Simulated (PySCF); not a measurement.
# Run report: C3F2NO (charge −1), spin–spin coupling calculation

The run: spin–spin coupling calculation of C3F2NO, charge −1. Method and program: LC-wPBE/IGLO-II indirect spin-spin coupling, non-relativistic, gas phase (PySCF 2.14.0).

The geometry comes from this level: GFN2-xTB. It belongs to a series of runs on one base structure; here: LC-wPBE/IGLO-II; aux def2-qzvpp-jkfit.

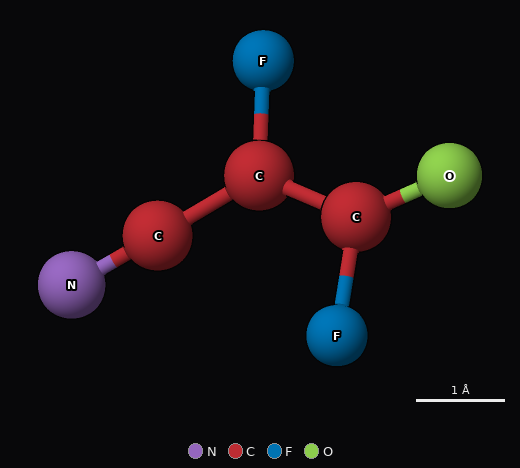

**Figure 1.** The structure (ball-and-stick view, seen at a tilt).

Input file
```
{"job": {"kind": "j", "xc": "LC-wPBE", "basis": "IGLO-II", "scf": {"aux": "def2-qzvpp-jkfit"}}, "charge": -1, "multiplicity": 1}
N      2.253915    -0.144209    -1.010470
C      1.254190     0.134642    -0.495331
C      0.068634     0.484201     0.113532
F     -0.152777     1.853657     0.288084
C     -0.912529    -0.371925     0.564306
O     -1.981961    -0.217371     1.106847
F     -0.526138    -1.734090     0.305546
```

The first line tells a small driver script what to run in PySCF; the rest is the geometry in Å.

Run as:
```bash
OMP_NUM_THREADS=1 python <driver script> task.json out
```

Output
```
final grid: 79032 points
cycle   1  E = -443.5885355168  dE =  1.213e+00  |g| = 1.216e+00  |ddm| = 2.488e+00
cycle   2  E = -443.3379953850  dE =  2.505e-01  |g| = 1.777e+00  |ddm| = 1.548e+00
cycle   3  E = -443.8566738331  dE = -5.187e-01  |g| = 1.327e-01  |ddm| = 9.403e-01
cycle   4  E = -443.8584971935  dE = -1.823e-03  |g| = 9.129e-02  |ddm| = 1.111e-01
cycle   5  E = -443.8597792482  dE = -1.282e-03  |g| = 1.058e-02  |ddm| = 5.079e-02
cycle   6  E = -443.8598201796  dE = -4.093e-05  |g| = 3.548e-03  |ddm| = 1.956e-02
cycle   7  E = -443.8598260388  dE = -5.859e-06  |g| = 1.769e-03  |ddm| = 5.554e-03
cycle   8  E = -443.8598271285  dE = -1.090e-06  |g| = 6.085e-04  |ddm| = 2.916e-03
cycle   9  E = -443.8598273139  dE = -1.854e-07  |g| = 3.820e-04  |ddm| = 1.007e-03
cycle  10  E = -443.8598273679  dE = -5.402e-08  |g| = 1.122e-04  |ddm| = 4.673e-04
cycle  11  E = -443.8598273757  dE = -7.716e-09  |g| = 6.719e-05  |ddm| = 2.245e-04
cycle  12  E = -443.8598273772  dE = -1.568e-09  |g| = 1.817e-05  |ddm| = 8.183e-05
cycle  13  E = -443.8598273774  dE = -1.943e-10  |g| = 4.585e-06  |ddm| = 3.320e-05
converged SCF energy = -443.8598273774

Indirect spin-spin couplings (Hz)
  i      j    bonds     total        FC       PSO       DSO        SD
  0 N    1 C    1    -18.329   -12.526     0.090    -0.022    -5.871
  0 N    2 C    2      2.298    -0.934     2.555     0.055     0.621
  0 N    3 F    3    -10.280    -0.165    -8.527     0.143    -1.731
  0 N    4 C    3     -0.170    -0.258     0.400     0.028    -0.340
  0 N    5 O    4     -0.404     0.022    -1.047    -0.023     0.644
  0 N    6 F    4     -3.796    -0.177    -2.277     0.047    -1.388
  1 C    2 C    1    124.680   126.763    -2.910     0.359     0.468
  1 C    3 F    2     29.276    36.644    -6.109     0.027    -1.286
  1 C    4 C    2     13.683    13.468     0.271     0.052    -0.109
  1 C    5 O    3     -0.384    -0.069    -0.467     0.051     0.101
  1 C    6 F    3     -8.351    -5.829    -2.134     0.233    -0.621
  2 C    3 F    1   -190.274  -279.119    62.556     1.011    25.278
  2 C    4 C    1    145.227   149.629    -5.744     0.425     0.917
  2 C    5 O    2     -1.081    -3.826     4.041     0.034    -1.330
  2 C    6 F    2    120.448   118.334    -0.067     0.143     2.038
  3 F    4 C    2     30.815    34.879    -5.891     0.095     1.732
  3 F    5 O    3    -13.081    -0.021    -7.496     0.045    -5.609
  3 F    6 F    3   -127.384   -39.108   -94.911    -1.430     8.065
  4 C    5 O    1     27.050    18.200     9.590    -0.122    -0.617
  4 C    6 F    1   -316.289  -319.449    -7.874     1.089     9.946
  5 O    6 F    2     24.268   -11.517    38.107     0.159    -2.481
```

Key numbers

```tsv
quantity	value
outcome	converged
total energy	−443.859827 hartree
HOMO	−3.81 eV
LUMO	7.14 eV
hardware	1 CPU thread, shared host
wall time	21 s
peak memory	0.58 GiB
```

Notes

Settings chosen away from the usual ones: LC-wPBE/IGLO-II; aux def2-qzvpp-jkfit.

Hardware used: one thread of Arm Neoverse V2. The machine was shared with other jobs.
